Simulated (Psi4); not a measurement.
**C2H3Cl+ (SMILES [CH2][CH+]Cl) at ROCCSD(T)/DZVP**

Aim: the energy difference between two shapes of C2H3Cl+ at ROCCSD(T)/DZVP, from 2 runs. 

The results are computed with Psi4 1.11.

1 further run of the same task is left out (set aside as unsound or not needed).

### 1 The structure to begin with

C2H3Cl+: 6 atoms, total charge +1, spin state doublet. As SMILES, `[CH2][CH+]Cl`. The shape is that of a GFN2-xTB optimisation. This is one conformer, not always the lowest.

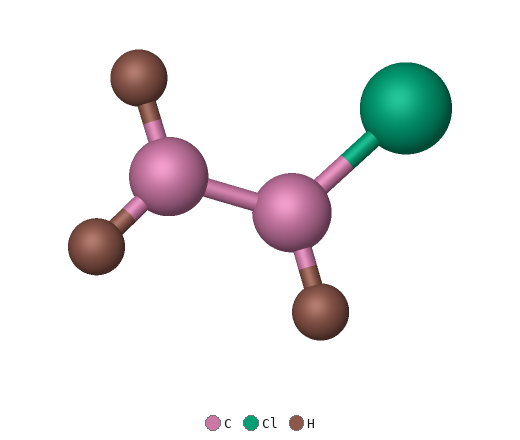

The structure, seen from a chosen angle (carbon pink, chlorine teal, hydrogen brown).

### 2 The energy at ROCCSD(T)/DZVP

c2h3cl.inp reads:

```
memory 1600 mb

molecule {
  1 2
  C     -0.447910     0.006180    -0.591750
  C      0.261550     0.022380     0.577030
  Cl     1.905150    -0.253300     0.621390
  H     -1.517890     0.181090    -0.587300
  H      0.022580    -0.174820    -1.552030
  H     -0.223500     0.218460     1.532660
  units angstrom
}

set {
  basis       DZVP
  reference   rohf
  scf_type    direct
  freeze_core true
}

energy('ccsd(t)')
print_variables()
```

Launch:

```
psi4 c2h3cl.inp c2h3cl.out -n 1
```

c2h3cl.out:

```text
[...]
  Running in c1 symmetry.
[...]
  Nuclear repulsion =   89.877267438439702
[...]
  Multiplicity = 2
[...]
  Nalpha       = 16
  Nbeta        = 15
[...]
    Number of basis functions: 52
[...]
   @DF-ROHF iter   1:  -536.48769321146267   -9.31285e-02   3.46713e-03 DIIS
[...]
   @ROHF iter  21:  -536.54621821095475   -1.70530e-12   4.21972e-09 DIIS
[...]
    Orbital Energies [Eh]
    ---------------------
    Doubly Occupied:
       1A   -105.117558     2A    -11.619302     3A    -11.559368
       4A    -10.827959     5A     -8.307729     6A     -8.304172
       7A     -8.303230     8A     -1.450566     9A     -1.290971
      10A     -1.070592    11A     -0.948182    12A     -0.898339
      13A     -0.813248    14A     -0.754171    15A     -0.705828
    Singly Occupied:
      16A     -0.481051
[...]
  @ROHF Final Energy:  -536.54621821095475
   => Energetics <=
    Nuclear Repulsion Energy =             89.8772674384397021
    One-Electron Energy =                -908.2115165018819880
    Two-Electron Energy =                 281.7880308524875090
    Total Energy =                       -536.5462182109547484
[...]
 Multipole Moments:
 ------------------------------------------------------------------------------------
     Multipole            Electronic (a.u.)      Nuclear  (a.u.)        Total (a.u.)
 ------------------------------------------------------------------------------------
 L = 1.  Multiply by 2.5417464519 to convert [e a0] to [Debye]
 Dipole X            :          3.4467722           -5.2725408           -1.8257686
 Dipole Y            :         -0.4445599            0.6961832            0.2516233
 Dipole Z            :          1.2559814           -1.7783809           -0.5223995
 Magnitude           :                                                    1.9156321
[...]
      * MP2 total energy                      = -536.890599876217038
[...]
      * CCSD total energy                     = -536.930745024447106
[...]
      * CCSD(T) total energy                     = -536.942978729283823
[...]
```

It took 9 s on 1 thread of Intel Xeon 6975P-C (Granite Rapids), shared host; peak memory 0.2 GiB.

### 3 The distorted shape, same level

c2h3cl.xyz reads:

```xyz
6
C2H3Cl
C     -0.579600     0.068499    -0.792294
C      0.245988     0.087204     0.679727
Cl     1.939249    -0.279961     0.795905
H     -1.356673     0.210214    -0.457145
H     -0.117520    -0.238637    -1.540260
H     -0.143633     0.300603     1.430272
```

calc.py reads:

```python
import psi4

psi4.set_memory(1600000000)
psi4.set_num_threads(1)
psi4.core.set_output_file('c2h3cl.out', False)

with open('c2h3cl.xyz') as f:
    atoms = ''.join(f.readlines()[2:])
m = psi4.geometry('1 2\n' + atoms + '')

psi4.set_options({
    'basis': 'DZVP',
    'reference': 'rohf',
    'scf_type': 'direct',
    'freeze_core': True,
})

result, w = psi4.energy("ccsd(t)", molecule=m, return_wfn=True)
print(f'ccsd(t) energy: {result:.10f} Eh')
```

Launch:

```
python calc.py
```

c2h3cl.out:

```text
[...]
  Running in c1 symmetry.
[...]
  Nuclear repulsion =   85.658167489805777
[...]
  Multiplicity = 2
[...]
  Nalpha       = 16
  Nbeta        = 15
[...]
    Number of basis functions: 52
[...]
   @DF-ROHF iter   1:  -536.28912622007442   -2.28696e-01   3.97862e-03 DIIS
[...]
   @ROHF iter  22:  -536.36408761941459   -1.25056e-12   3.68155e-09 DIIS
[...]
    Orbital Energies [Eh]
    ---------------------
    Doubly Occupied:
       1A   -105.127722     2A    -11.657072     3A    -11.536852
       4A    -10.835163     5A     -8.314872     6A     -8.311548
       7A     -8.310517     8A     -1.426550     9A     -1.274927
      10A     -1.165065    11A     -0.989605    12A     -0.907798
      13A     -0.820366    14A     -0.740388    15A     -0.704070
    Singly Occupied:
      16A     -0.428267
[...]
  @ROHF Final Energy:  -536.36408761941459
   => Energetics <=
    Nuclear Repulsion Energy =             85.6581674898057770
    One-Electron Energy =                -899.1379197799531084
    Two-Electron Energy =                 277.1156646707327127
    Total Energy =                       -536.3640876194145903
[...]
 Multipole Moments:
 ------------------------------------------------------------------------------------
     Multipole            Electronic (a.u.)      Nuclear  (a.u.)        Total (a.u.)
 ------------------------------------------------------------------------------------
 L = 1.  Multiply by 2.5417464519 to convert [e a0] to [Debye]
 Dipole X            :          3.5219967           -5.1946176           -1.6726208
 Dipole Y            :         -0.4695336            0.7454506            0.2759171
 Dipole Z            :          1.6700766           -2.0531029           -0.3830263
 Magnitude           :                                                    1.7379585
[...]
      * MP2 total energy                      = -536.702962022096131
[...]
      * CCSD total energy                     = -536.744369507877082
[...]
      * CCSD(T) total energy                     = -536.758116246943473
```

The script printed:

```text
ccsd(t) energy: -536.7581162469 Eh
```

Wall time 9.9 s (1 thread of Intel Xeon 6975P-C (Granite Rapids), shared host); peak memory 0.2 GiB.

### 4 Results

At ROCCSD(T)/DZVP, 7 core orbitals frozen:

| quantity | value |
| --- | --- |
| first shape: total energy | -536.94298 Eh |
| first shape: correlation energy (7 core orbitals frozen) | -396.8 mEh |
| first shape: (T) correction | -12.23 mEh |
| first shape: T1 diagnostic | 0.054 |
| distorted shape: total energy | -536.75812 Eh |
| distorted shape: correlation energy (7 core orbitals frozen) | -394.0 mEh |
| distorted shape: (T) correction | -13.75 mEh |
| distorted shape: T1 diagnostic | 0.054 |
| energy change with the atoms displaced | 5.030 eV |

What this shows: With the atoms displaced the energy rises by 5.03 eV (116 kcal/mol). The first shape isn't relaxed at this level, so the change isn't measured from a minimum. The T1 diagnostic (first shape) of 0.054 is above the customary mark for such species, so a single reference may not serve. The triples (first shape) make up 3.1 % of the correlation energy. The T1 diagnostic (distorted shape) of 0.054 is above the customary mark for such species, so a single reference may not serve. The triples (distorted shape) make up 3.5 % of the correlation energy.
